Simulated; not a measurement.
```xyz
18
Lattice="5.7293 0.0000 0.0000 -2.8647 4.9618 0.0000 0.0000 0.0000 11.9545" Properties=species:S:1:pos:R:3 pbc="T T T"
Li    2.8647    1.6539    1.3038
Li    0.0000    3.3079    5.2886
Li    0.0000    0.0000    9.2735
Li    0.0000    0.0000    2.6810
Li    2.8647    1.6539    6.6660
Li    0.0000    3.3079   10.6507
Tl    0.0000    0.0000    0.0000
Tl    2.8647    1.6539    3.9848
Tl    0.0000    3.3079    7.9697
H     4.2970    0.8270    1.9925
H     1.4323    2.4809    5.9773
H    -1.4323    4.1348    9.9620
H     1.4323    0.8270    1.9925
H    -1.4323    2.4809    5.9773
H     1.4324    4.1348    9.9620
H     2.8646    3.3079    1.9925
H     2.8647    0.0000    5.9773
H     0.0000    1.6539    9.9620
```

Space group R-3m; a cell that goes back to a database of computed crystals (as listed there, or changed since), not necessarily the ambient phase; started from the Li2GaCu3-166 prototype, which need not be the ambient phase.

Method: DFT, r2SCAN+rVV10, plane waves, PAW.

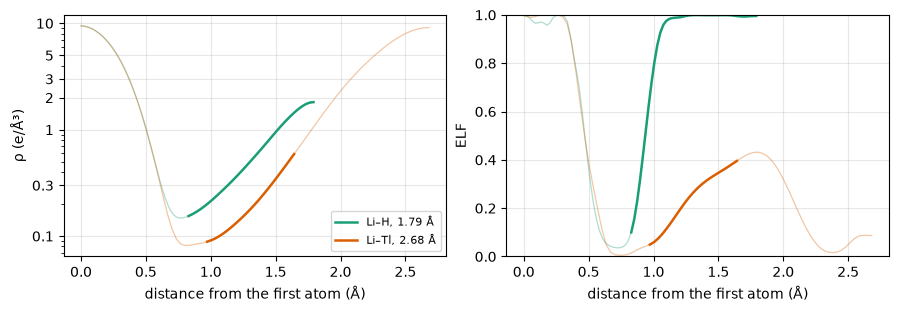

Li₂TlH₃. Valence electron density and electron localisation function along straight lines between neighbouring atoms. Thin, pale parts lie inside the atomic spheres.

The density is the valence pseudo-density of a PAW calculation; it isn't the true density close to the nuclei.

Q: What can be read from the curves?

A: Li–H (1.79 Å): ρ at the midpoint is about 0.17 e/Å³; the ELF climbs to about 1 towards the hydrogen: a hydride-like H with a filled shell, bound largely ionically.
Li–Tl (2.68 Å): ρ is about 0.2 e/Å³ halfway; the ELF is about 0.30 at the midpoint; no shared electron pair shows on this line.

The r2SCAN+rVV10 single point behind this (6 atoms in its input) took 7.5 s on 2 threads of AMD EPYC 7R13 (Zen 3), with a peak memory of 1 GiB. Command: `dft run input.yaml --threads 2 --pin off --max-ram 20275MiB --backend cpu --events-out ev --progress --plain --runs-dir out`. The host was shared, and the program was a development build.
